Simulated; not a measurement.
# Hf2C: one candidate structure, part 2 of 4

Aim: relax Hf2C from this start, AlB2 type (P6/mmm, No. 191), and see where it ends.

DFT PBE, scalar-relativistic, plane waves, PAW.

### 3 Coarse relaxation (candidate A)

Input file input.yaml:

```yaml
crystal:
  lattice:
    - [3.6043980271, 0.0, 0.0]
    - [-1.8021990136, 3.1215002569, 0.0]
    - [0.0, 0.0, 3.8917918898]
  atoms:
    - { symbol: Hf, position: [0.3333333333, 0.6666666667, 0.5] }
    - { symbol: Hf, position: [0.6666666667, 0.3333333333, 0.5] }
    - { symbol: C, position: [0.0, 0.0, 0.0] }
basis:
  ecutwfc: 420
kpoints:
  mp_grid: { grid: [6, 6, 4] }
hamiltonian:
  xc: pbe
scf:
  occupations: { method: gaussian, width: 0.1 }
  lower_state_search: "off"
output:
  forces: true
  stress: true
  eigenvalues: true
relax:
  adjacent_minimum: "off"
  f_tol: 0.04
  max_steps: 70
  cell: { stress_tol: 0.4 }
```

On the command line:

```
dft run input.yaml --threads 1 --pin off --max-ram 2560MiB --backend cpu --events-out ev --progress --plain --runs-dir out
```

The log of the run:

```text
Warning: RAYON_NUM_THREADS=1 ignored (pool sized by the plan → 1); use --threads N
Engine: dft, x86_64-unknown-linux-gnu
Pseudopotentials: kind: paw
Pseudopotential: Hf, paw, valence charge 26, recommended cutoff 420 eV (normal), Hf.paw
Pseudopotential: C, paw, valence charge 4, recommended cutoff 420 eV (normal), C.paw
Functional definition: PBE
  parameter kappa = 0.804
  parameter beta = 0.06672455060314922
  exchange = pbe_x(kappa = kappa, mu = beta*pi^2/3)
  correlation = pbe_c(beta = beta)
Crystal: 3 atoms, lattice volume = 43.787 Å³
Basis set: ecut = 420 eV, 853 PW (Γ), exchange–correlation on 50×50×54 points (8 copies of the dense FFT grid, shifted against one another)
Bands: 34, of which v1, the nominal top of the filled ones, is band 28 counted from 1 (27 counted from 0)
Symmetry: 24 space group operations
Space group: P6/mmm (ITA 191), of the structure as read, at distance tolerance 3.5e-5 Å
k-points: 21 of 144
Non-local potential: Hf, projectors of the file, l = 0: 3, l = 1: 2, l = 2: 2, l = 3: 3
Non-local potential: C, projectors of the file, l = 0: 2, l = 1: 2, l = 2: 1
PAW form: soft (Blöchl's): semilocal exchange-correlation on the pseudo side does not see the compensation charge
PAW one-centre angular grid: Hf, 590 points (default); XC on 64 Gauss nodes
PAW one-centre angular grid: C, 110 points (default); XC on 64 Gauss nodes
Initial density: superposition of atomic densities (neutral atoms: chi_scale 0, normalization atom), corrected by the library's trained network
Initial wavefunctions: pseudopotential atomic-orbital guess
Functional: x = pbe(κ = 0.804, μ = 0.2195149727645171), c = pbe(β = 0.06672455060314922)
SCF iter   1: F=—  HF=-31678.977895 eV  |F-HF|=—  |Δ(HF+E_count)|=         —  Δρ=2.42e-2  dr2=1.64e-1  ethr=1.77e-3  ⟨swp⟩=5.7  Hψ=3339  notcnv=0  defer=1
preconditioner: auto → Kerker (q_TF=auto, 2.842 Å⁻¹)  [metal: Δε(μ)=0.052 eV  Ē_g=17.489 eV  σ=0.100 eV  W_gap=0.28  n_scr=20 (ndim 8)  ℏωp=40.5 eV  f_vac=0.000  D(μ)=3.13/eV (n_scr^D=28)]
SCF iter   2: F=—  HF=-31678.920195 eV  |F-HF|=—  |Δ(HF+E_count)|=   5.77e-2  Δρ=1.46e-2  dr2=6.90e-2  ethr=2.93e-4  ⟨swp⟩=2.7  Hψ=1089  notcnv=0  defer=4
SCF iter   3: F=—  HF=-31678.909078 eV  |F-HF|=—  |Δ(HF+E_count)|=   1.11e-2  Δρ=1.93e-3  dr2=1.85e-3  ethr=1.23e-4  ⟨swp⟩=2.1  Hψ=904  notcnv=0  defer=5
SCF iter   4: F=—  HF=-31678.909522 eV  |F-HF|=—  |Δ(HF+E_count)|=   4.44e-4  Δρ=1.36e-3  dr2=9.33e-4  ethr=3.31e-6  ⟨swp⟩=3.5  Hψ=1586  notcnv=0  defer=5
SCF iter   5: F=—  HF=-31678.908648 eV  |F-HF|=—  |Δ(HF+E_count)|=   8.74e-4  Δρ=3.26e-4  dr2=3.38e-5  ethr=1.67e-6  ⟨swp⟩=2.2  Hψ=1277  notcnv=0  defer=5
SCF iter   6: F=—  HF=-31678.908626 eV  |F-HF|=—  |Δ(HF+E_count)|=   2.16e-5  Δρ=1.15e-4  dr2=5.49e-6  ethr=6.03e-8  ⟨swp⟩=3.4  Hψ=1632  notcnv=0  defer=7
SCF iter   7: F=—  HF=-31678.908626 eV  |F-HF|=—  |Δ(HF+E_count)|=   1.60e-8  Δρ=2.33e-5  dr2=2.26e-7  ethr=9.81e-9  ⟨swp⟩=2.4  Hψ=1222  notcnv=0  defer=7
SCF iter   8: F=—  HF=-31678.908627 eV  |F-HF|=—  |Δ(HF+E_count)|=   1.23e-7  Δρ=7.50e-6  dr2=2.98e-8  ethr=1.79e-10  ⟨swp⟩=13.3  Hψ=4609  notcnv=0
SCF iter   9: F=-31678.908627 eV  HF=-31678.908627 eV  |F-HF|=1.30e-9  |Δ(HF+E_count)|=   4.33e-8  Δρ=2.03e-6  dr2=2.91e-9  ethr=5.32e-11  ⟨swp⟩=6.3  Hψ=3369  notcnv=0
SCF 1 converged in 9 iterations: F = -31678.908627 eV  dr2 = 2.91e-9
relax step   1: F+E_penalty+E_count = -31678.90862651 eV  Δ(F+E_penalty+E_count) = +0.000e0 eV  max|allowed force component| = 3.331e-16 eV/Å  Δτ_max = 0.0000 Å  P = +65.498 GPa  Ω = 43.787 Å³  (9 SCF iters, dr2 threshold 1.00e-7 eV, accepted)
Crystal: 3 atoms, lattice volume = 47.096 Å³
Basis set: ecut = 420 eV, 901 PW (Γ), exchange–correlation on 50×50×54 points (8 copies of the dense FFT grid, shifted against one another)
Initial density: handed on by an earlier stage of this run
Initial wavefunctions: those handed on with the density
iter 1 solved again at ethr=6.15e-4 eV; its pass at ethr=3.10e-3 eV (dr2=3.44e-1 eV) is discarded
SCF iter   1: F=—  HF=-31681.788040 eV  |F-HF|=—  |Δ(HF+E_count)|=         —  Δρ=1.87e-2  dr2=3.46e-1  ethr=6.15e-4  ⟨swp⟩=1.4  Hψ=4112  notcnv=0
preconditioner: auto → Kerker (q_TF=auto, 2.808 Å⁻¹)  [metal: Δε(μ)=0.120 eV  Ē_g=16.977 eV  σ=0.100 eV  W_gap=0.49  n_scr=20 (ndim 8)  ℏωp=39.0 eV  f_vac=0.000  D(μ)=3.24/eV (n_scr^D=28)]
SCF iter   2: F=—  HF=-31681.747985 eV  |F-HF|=—  |Δ(HF+E_count)|=   4.01e-2  Δρ=1.17e-2  dr2=1.45e-1  ethr=6.15e-4  ⟨swp⟩=1.3  Hψ=723  notcnv=0
preconditioner: auto → Resta (q_TF=auto, 2.808 Å⁻¹)  ε∞=6.3  [insulator: Δε(μ)=0.151 eV  Ē_g=16.973 eV  σ=0.100 eV  W_gap=0.60  n_scr=20 (ndim 8)  ℏωp=39.0 eV  f_vac=0.000  D(μ)=3.15/eV (n_scr^D=28)  ε∞_Penn≈6.3]
SCF iter   3: F=—  HF=-31681.720509 eV  |F-HF|=—  |Δ(HF+E_count)|=   2.75e-2  Δρ=2.41e-3  dr2=3.24e-3  ethr=2.58e-4  ⟨swp⟩=2.2  Hψ=1233  notcnv=0
SCF iter   4: F=—  HF=-31681.719514 eV  |F-HF|=—  |Δ(HF+E_count)|=   9.94e-4  Δρ=1.24e-3  dr2=6.66e-4  ethr=5.78e-6  ⟨swp⟩=2.0  Hψ=1427  notcnv=0
SCF iter   5: F=—  HF=-31681.719015 eV  |F-HF|=—  |Δ(HF+E_count)|=   4.99e-4  Δρ=5.53e-4  dr2=1.30e-4  ethr=1.19e-6  ⟨swp⟩=2.0  Hψ=1080  notcnv=0
SCF iter   6: F=—  HF=-31681.718962 eV  |F-HF|=—  |Δ(HF+E_count)|=   5.33e-5  Δρ=1.13e-4  dr2=4.27e-6  ethr=2.31e-7  ⟨swp⟩=2.0  Hψ=1223  notcnv=0
SCF iter   7: F=—  HF=-31681.718962 eV  |F-HF|=—  |Δ(HF+E_count)|=   2.51e-7  Δρ=3.70e-5  dr2=4.93e-7  ethr=7.62e-9  ⟨swp⟩=2.0  Hψ=1270  notcnv=0
SCF iter   8: F=-31681.718962 eV  HF=-31681.718962 eV  |F-HF|=1.31e-8  |Δ(HF+E_count)|=   1.76e-7  Δρ=6.33e-6  dr2=1.87e-8  ethr=5.36e-10  ⟨swp⟩=7.9  Hψ=3366  notcnv=0
SCF 2 converged in 8 iterations: F = -31681.718962 eV  dr2 = 1.87e-8
relax step   2: F+E_penalty+E_count = -31681.71896178 eV  Δ(F+E_penalty+E_count) = -2.810e0 eV  max|allowed force component| = 4.256e-16 eV/Å  Δτ_max = 0.0000 Å  P = +36.095 GPa  Ω = 47.096 Å³  energy of the carried Pulay correction = -1.846e-2 eV  (8 SCF iters, dr2 threshold 3.00e-7 eV, accepted)
Crystal: 3 atoms, lattice volume = 48.525 Å³
Basis set: ecut = 420 eV, 949 PW (Γ), exchange–correlation on 50×50×54 points (8 copies of the dense FFT grid, shifted against one another)
iter 1 solved again at ethr=1.93e-4 eV; its pass at ethr=3.10e-3 eV (dr2=1.08e-1 eV) is discarded
SCF iter   1: F=—  HF=-31683.721783 eV  |F-HF|=—  |Δ(HF+E_count)|=         —  Δρ=1.16e-2  dr2=1.07e-1  ethr=1.93e-4  ⟨swp⟩=1.9  Hψ=4764  notcnv=0
preconditioner: auto → Resta (q_TF=auto, 2.794 Å⁻¹)  ε∞=6.3  [insulator: Δε(μ)=0.145 eV  Ē_g=16.770 eV  σ=0.100 eV  W_gap=0.58  n_scr=20 (ndim 8)  ℏωp=38.4 eV  f_vac=0.000  D(μ)=2.53/eV (n_scr^D=20)  ε∞_Penn≈6.3]
SCF iter   2: F=—  HF=-31683.703910 eV  |F-HF|=—  |Δ(HF+E_count)|=   1.79e-2  Δρ=6.77e-3  dr2=3.90e-2  ethr=1.91e-4  ⟨swp⟩=1.0  Hψ=715  notcnv=0
SCF iter   3: F=—  HF=-31683.695873 eV  |F-HF|=—  |Δ(HF+E_count)|=   8.04e-3  Δρ=1.49e-3  dr2=8.84e-4  ethr=6.97e-5  ⟨swp⟩=2.0  Hψ=1353  notcnv=0
SCF iter   4: F=—  HF=-31683.695888 eV  |F-HF|=—  |Δ(HF+E_count)|=   1.58e-5  Δρ=7.51e-4  dr2=2.18e-4  ethr=1.58e-6  ⟨swp⟩=3.3  Hψ=1561  notcnv=0
SCF iter   5: F=—  HF=-31683.695650 eV  |F-HF|=—  |Δ(HF+E_count)|=   2.38e-4  Δρ=4.58e-4  dr2=1.44e-4  ethr=3.90e-7  ⟨swp⟩=2.9  Hψ=1659  notcnv=0
SCF iter   6: F=—  HF=-31683.695583 eV  |F-HF|=—  |Δ(HF+E_count)|=   6.76e-5  Δρ=1.36e-4  dr2=7.83e-6  ethr=2.57e-7  ⟨swp⟩=2.9  Hψ=1191  notcnv=0
SCF iter   7: F=—  HF=-31683.695583 eV  |F-HF|=—  |Δ(HF+E_count)|=   7.49e-9  Δρ=3.55e-5  dr2=3.31e-7  ethr=1.40e-8  ⟨swp⟩=2.1  Hψ=1218  notcnv=0
SCF iter   8: F=-31683.695583 eV  HF=-31683.695583 eV  |F-HF|=1.69e-8  |Δ(HF+E_count)|=   1.99e-7  Δρ=1.19e-5  dr2=3.07e-8  ethr=5.36e-10  ⟨swp⟩=6.6  Hψ=3555  notcnv=0
SCF 3 converged in 8 iterations: F = -31683.695583 eV  dr2 = 3.07e-8
relax step   3: F+E_penalty+E_count = -31683.69558290 eV  Δ(F+E_penalty+E_count) = -1.977e0 eV  max|allowed force component| = 1.110e-16 eV/Å  Δτ_max = 0.0000 Å  P = +20.782 GPa  Ω = 48.525 Å³  energy of the carried Pulay correction = -2.938e-2 eV  (8 SCF iters, dr2 threshold 3.00e-7 eV, accepted)
[... from here on, the SCF cycles and remarks between the steps are left out ...]
relax step   4: F+E_penalty+E_count = -31684.97704355 eV  Δ(F+E_penalty+E_count) = -1.281e0 eV  max|allowed force component| = 3.701e-16 eV/Å  Δτ_max = 0.0000 Å  P = +12.990 GPa  Ω = 49.031 Å³  energy of the carried Pulay correction = -3.600e-2 eV  (7 SCF iters, dr2 threshold 3.00e-7 eV, accepted)
relax step   5: F+E_penalty+E_count = -31685.91330199 eV  Δ(F+E_penalty+E_count) = -9.363e-1 eV  max|allowed force component| = 1.357e-16 eV/Å  Δτ_max = 0.0000 Å  P = +8.175 GPa  Ω = 48.914 Å³  energy of the carried Pulay correction = -3.973e-2 eV  (8 SCF iters, dr2 threshold 3.00e-7 eV, accepted)
relax step   6: F+E_penalty+E_count = -31686.55209519 eV  Δ(F+E_penalty+E_count) = -6.388e-1 eV  max|allowed force component| = 1.665e-16 eV/Å  Δτ_max = 0.0000 Å  P = +5.752 GPa  Ω = 48.183 Å³  energy of the carried Pulay correction = -4.064e-2 eV  (8 SCF iters, dr2 threshold 3.00e-7 eV, accepted)
relax step   7: F+E_penalty+E_count = -31687.11246927 eV  Δ(F+E_penalty+E_count) = -5.604e-1 eV  max|allowed force component| = 4.318e-17 eV/Å  Δτ_max = 0.0000 Å  P = +0.071 GPa  Ω = 49.192 Å³  energy of the carried Pulay correction = -5.001e-2 eV  (8 SCF iters, dr2 threshold 3.00e-7 eV, accepted)
relax step   8: F+E_penalty+E_count = -31687.11073332 eV  Δ(F+E_penalty+E_count) = +1.736e-3 eV  max|allowed force component| = 1.542e-17 eV/Å  Δτ_max = 0.0000 Å  P = +1.505 GPa  Ω = 47.592 Å³  energy of the carried Pulay correction = -4.679e-2 eV  (6 SCF iters, dr2 threshold 3.00e-7 eV, rejected (line search))
relax step   9: F+E_penalty+E_count = -31687.17735349 eV  Δ(F+E_penalty+E_count) = -6.488e-2 eV  max|allowed force component| = 1.542e-17 eV/Å  Δτ_max = 0.0000 Å  P = -0.780 GPa  Ω = 48.897 Å³  energy of the carried Pulay correction = -5.044e-2 eV  (10 SCF iters, accepted)
relax step  10: F+E_penalty+E_count = -31687.18167521 eV  Δ(F+E_penalty+E_count) = -4.322e-3 eV  max|allowed force component| = 1.018e-16 eV/Å  Δτ_max = 0.0000 Å  P = -0.206 GPa  Ω = 48.568 Å³  energy of the carried Pulay correction = -4.934e-2 eV  (5 SCF iters, dr2 threshold 3.00e-7 eV, accepted)
relax step  11: F+E_penalty+E_count = -31687.41734958 eV  Δ(F+E_penalty+E_count) = -2.357e-1 eV  max|allowed force component| = 7.710e-17 eV/Å  Δτ_max = 0.0000 Å  P = +4.570 GPa  Ω = 48.568 Å³  stress off target by 6.94e0 GPa  SCF on the basis re-selected at this cell (its energy is not comparable with the rows above)  (8 SCF iters)
relax step  12: F+E_penalty+E_count = -31687.45814246 eV  Δ(F+E_penalty+E_count) = -4.079e-2 eV  max|allowed force component| = 1.542e-16 eV/Å  Δτ_max = 0.0000 Å  P = +1.906 GPa  Ω = 50.031 Å³  energy of the carried Pulay correction = -1.528e-3 eV  (6 SCF iters, dr2 threshold 3.00e-7 eV, accepted)
relax step  13: F+E_penalty+E_count = -31687.46597894 eV  Δ(F+E_penalty+E_count) = -7.836e-3 eV  max|allowed force component| = 7.401e-17 eV/Å  Δτ_max = 0.0000 Å  P = +0.204 GPa  Ω = 51.175 Å³  energy of the carried Pulay correction = -2.899e-3 eV  (6 SCF iters, dr2 threshold 3.00e-7 eV, accepted)
relax step  14: F+E_penalty+E_count = -31687.46607375 eV  Δ(F+E_penalty+E_count) = -9.481e-5 eV  max|allowed force component| = 7.710e-17 eV/Å  Δτ_max = 0.0000 Å  P = +0.013 GPa  Ω = 51.346 Å³  energy of the carried Pulay correction = -3.120e-3 eV  (5 SCF iters, dr2 threshold 3.00e-7 eV, accepted)
iter 1 solved again at ethr=2.28e-8 eV; its pass at ethr=3.10e-3 eV (dr2=1.28e-5 eV) is discarded
SCF iter   1: F=—  HF=-31687.469086 eV  |F-HF|=—  |Δ(HF+E_count)|=         —  Δρ=1.68e-4  dr2=3.91e-6  ethr=2.28e-8  ⟨swp⟩=4.3  Hψ=4797  notcnv=0
preconditioner: auto → Kerker (q_TF=auto, 2.768 Å⁻¹)  [metal: Δε(μ)=0.082 eV  Ē_g=16.392 eV  σ=0.100 eV  W_gap=0.43  n_scr=26 (ndim 8)  ℏωp=37.4 eV  f_vac=0.000  D(μ)=3.86/eV (n_scr^D=44)]
SCF iter   2: F=—  HF=-31687.469105 eV  |F-HF|=—  |Δ(HF+E_count)|=   1.90e-5  Δρ=8.78e-5  dr2=1.05e-6  ethr=6.99e-9  ⟨swp⟩=2.0  Hψ=1304  notcnv=0
SCF iter   3: F=—  HF=-31687.469106 eV  |F-HF|=—  |Δ(HF+E_count)|=   9.96e-7  Δρ=5.34e-5  dr2=2.87e-7  ethr=1.88e-9  ⟨swp⟩=2.0  Hψ=1129  notcnv=0
SCF iter   4: F=—  HF=-31687.469107 eV  |F-HF|=—  |Δ(HF+E_count)|=   6.71e-7  Δρ=9.88e-6  dr2=2.02e-8  ethr=5.12e-10  ⟨swp⟩=2.9  Hψ=1308  notcnv=0
SCF iter   5: F=—  HF=-31687.469107 eV  |F-HF|=—  |Δ(HF+E_count)|=   1.21e-8  Δρ=2.22e-6  dr2=3.31e-9  ethr=3.61e-11  ⟨swp⟩=2.4  Hψ=1216  notcnv=0
SCF iter   6: F=-31687.469107 eV  HF=-31687.469107 eV  |F-HF|=1.96e-10  |Δ(HF+E_count)|=  1.24e-10  Δρ=6.21e-7  dr2=2.26e-10  ethr=3.43e-12  ⟨swp⟩=6.2  Hψ=3015  notcnv=0
SCF 15 converged in 6 iterations: F = -31687.469107 eV  dr2 = 2.26e-10
relax step  15: F+E_penalty+E_count = -31687.46910672 eV  Δ(F+E_penalty+E_count) = -3.033e-3 eV  max|allowed force component| = 5.551e-17 eV/Å  Δτ_max = 0.0000 Å  P = -0.001 GPa  Ω = 51.346 Å³  stress off target by 2.99e-2 GPa  SCF on the basis re-selected at this cell (its energy is not comparable with the rows above)  (6 SCF iters)
basis re-selected at this cell: Δ(F+E_penalty+E_count) = -3.033e-3 eV, ΔP = -0.015 GPa vs the last step (what re-selecting the basis moved, of the pressure what is left beyond the Pulay correction that the steps carried, after the strain that the cell walked since its last selection, with what the two solves' SCF thresholds leave and, on support functions, any second-order correction that the steps lacked; it is no measure of the basis error at this ecutwfc). This SCF's stress stands 2.99e-2 GPa from its target on what of the cell is left free (relax.cell.stress_tol is 4.00e-1 GPa) and its largest allowed force component is 5.55e-17 eV/Å (relax.f_tol is 4.00e-2 eV/Å): within both
SCF converged after 6 iterations
Free energy (F): -31687.469107 eV
Harris-Foulkes:  -31687.469107 eV  (|F-HF|=1.96e-10)
Internal energy: -31687.449825 eV  (E = F + TS)
E sigma→0 (E₀):  -31687.459466 eV
Entropy (-TS):   -0.019282 eV (-6.427 meV/atom)
Fermi energy:    18.417483 eV
--- Per-component energies (eV) ---
  E_band       = 49.313917
  E_kinetic    = 935.164268
  E_local      = -11301.794827  (includes V_loc(G=0)·N_el)
  E_nonlocal   = -2460.653887
  E_hartree    = 5316.546366
  E_xc         = -647.661761
  E_vxc        = -591.277286  (∫ρ·V_xc dr)
  E_paw        = -13955.095983  (= ΣΔE_a)
  E_vpaw       = 2834.782597  (= ΣTr[D̂ρ^β])
  E_aug_tail   = -0.000000  (compensation charges beyond the density's cutoff)
  E_ewald      = -9573.954000
  E_smearing   = -0.019282  (= −TS)
  E_closure    = 0.000000  (closes the sum)
  Σ components = -31687.469107   (vs F -31687.469107, Δ=0.00e0)
--- Forces (eV/Å), atoms counted from 1 ---
  atom   1  Hf    -0.00000000    -0.00000000     0.00000000
  atom   2  Hf     0.00000000     0.00000000    -0.00000000
  atom   3  C      0.00000000    -0.00000000     0.00000000
  max |Σ_I F_I| component: 9.25e-18 eV/Å
--- Stress (GPa, compression-positive) ---
        0.012700       0.000000       0.000000
        0.000000       0.012700      -0.000000
        0.000000      -0.000000      -0.029870
  P = ⅓ Tr σ = -0.0015 GPa (-0.015 kbar)
--- Band table (eV; the first three rows and the last of 21) ---
  k-point 0: bands = ["-43.4978", "-43.2490", "-12.8082", "-12.8082", "-11.5605", "-11.5605", "-11.5542", "-11.2698", "6.5801", "6.6115", "6.6146", "6.6146", "6.6812", "6.6812", "6.6925", "6.6925", "6.7210", "6.7216", "6.7216", "6.7809", "6.7830", "6.7906", "7.5256", "15.0084", "15.2390", "15.2390", "17.4371", "17.6296", "19.2324", "19.2324", "20.8282", "22.2213", "22.2213", "23.4771"]
  k-point 1: bands = ["-43.4445", "-43.1985", "-12.7160", "-12.7160", "-12.2938", "-11.9350", "-11.4902", "-11.4902", "6.5904", "6.6145", "6.6444", "6.6548", "6.6548", "6.6797", "6.6797", "6.7024", "6.7024", "6.7198", "6.7215", "6.7215", "6.7814", "6.7840", "8.5332", "15.8811", "15.8811", "16.1806", "17.6967", "17.6967", "17.8372", "20.3032", "20.7206", "20.7206", "21.0192", "21.7069"]
  k-point 2: bands = ["-43.3906", "-43.1476", "-12.9666", "-12.6219", "-12.6219", "-12.5486", "-11.4188", "-11.4188", "6.5844", "6.5971", "6.6175", "6.6585", "6.6585", "6.6685", "6.6877", "6.6877", "6.7097", "6.7097", "6.7606", "6.7606", "6.7819", "6.7849", "10.1593", "13.7060", "16.1191", "16.1191", "16.7908", "16.7908", "20.0061", "20.0061", "20.3652", "20.8514", "20.8514", "21.8634"]
  k-point 20: bands = ["-43.2702", "-43.2702", "-12.7740", "-12.7594", "-12.7594", "-12.0331", "-12.0331", "-11.2424", "6.6131", "6.6131", "6.6203", "6.6740", "6.6740", "6.6921", "6.6921", "6.6945", "6.6945", "6.7029", "6.7285", "6.7592", "6.7592", "6.7704", "9.8169", "14.7576", "15.4209", "15.4209", "16.7920", "18.6382", "18.6382", "19.3635", "21.3951", "21.3951", "22.0367", "22.5323"]
--- Relaxed structure (13 steps of the walk, 12 accepted, 2 SCFs on fresh bases) ---
  F+E_penalty+E_count = -31687.46910672 eV   max|allowed force component| = 5.551e-17 eV/Å   (the final SCF, on the basis selected at the relaxed cell)
  cell:  # Å, volume = 51.3462 Å³
    - [4.621238818043489, 3.701141104323997e-11, 2.4145153932376683e-30]
    - [-2.3106194090537966, 4.002110213361928, 2.6136697560339013e-19]
    - [-2.8796981756603838e-33, 3.2586442166206504e-19, 2.7762633376577583]
  atoms:
    - { symbol: Hf, position: [0.3333333333333332, 0.6666666666666665, 0.5] }
    - { symbol: Hf, position: [0.6666666666666665, 0.3333333333333333, 0.5] }
    - { symbol: C, position: [5.9410965476094545e-36, 1.1140071198317244e-35, 1.3746380979663807e-36] }
```

Wall time 78 s (1 thread of Intel Xeon Platinum 8259CL at 2.50GHz (Skylake/Cascade Lake), shared host); peak memory 0.41 GiB.

Relaxation path:

| step | energy from step 1 (eV/cell) | largest force component (eV/Å) | pressure (GPa) | volume (Å³) |
| --- | --- | --- | --- | --- |
| 1 | 0.0000 | 0.0000 | 65.50 | 43.79 |
| 2 | -2.8103 | 0.0000 | 36.09 | 47.10 |
| 3 | -4.7870 | 0.0000 | 20.78 | 48.52 |
| 4 | -6.0684 | 0.0000 | 12.99 | 49.03 |
| 5 | -7.0047 | 0.0000 | 8.18 | 48.91 |
| 6 | -7.6435 | 0.0000 | 5.75 | 48.18 |
| 7 | -8.2038 | 0.0000 | 0.07 | 49.19 |
| 8 | -8.2021 | 0.0000 | 1.50 | 47.59 |
| 9 | -8.2687 | 0.0000 | -0.78 | 48.90 |
| 10 | -8.2730 | 0.0000 | -0.21 | 48.57 |
| 11 | -8.5087 | 0.0000 | 4.57 | 48.57 |
| 12 | -8.5495 | 0.0000 | 1.91 | 50.03 |
| 13 | -8.5574 | 0.0000 | 0.20 | 51.17 |
| 14 | -8.5574 | 0.0000 | 0.01 | 51.35 |
| 15 | -8.5605 | 0.0000 | 0.00 | 51.35 |

Step 1 is the start. Steps 11, 15 each repeat the geometry before them on a plane-wave basis chosen anew, so the energy can jump there without any move. Step 8 was tried and not accepted.

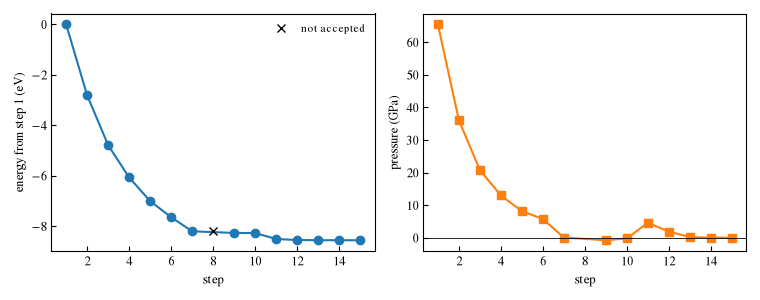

Energy and pressure along the relaxation.

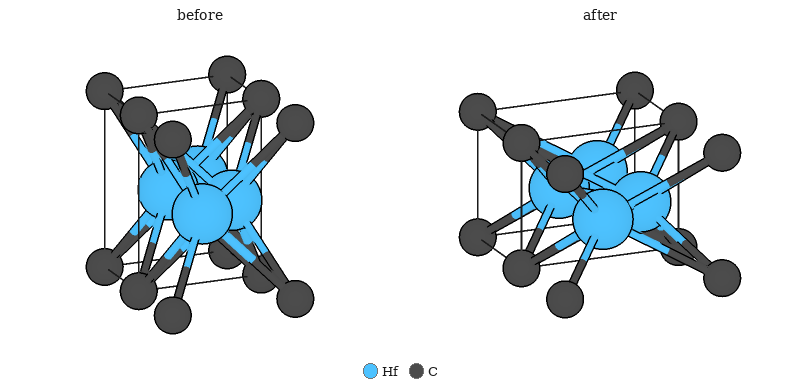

Before and after, at one scale.

|  | before | after | change |
| --- | --- | --- | --- |
| a (Å) | 3.604 | 4.621 | +28.2 % |
| b (Å) | 3.604 | 4.621 | +28.2 % |
| c (Å) | 3.892 | 2.776 | -28.7 % |
| volume (Å³/atom) | 14.60 | 17.12 | +17.3 % |
| shortest distance (Å) | 2.081 | 2.668 | +28.2 % |
| space group (0.01 Å) | P6/mmm | P6/mmm | same |

Forces and stress were held to the start's 24 operations: a distortion of lower symmetry was not tested.

(Continued in part 3 of 4.)
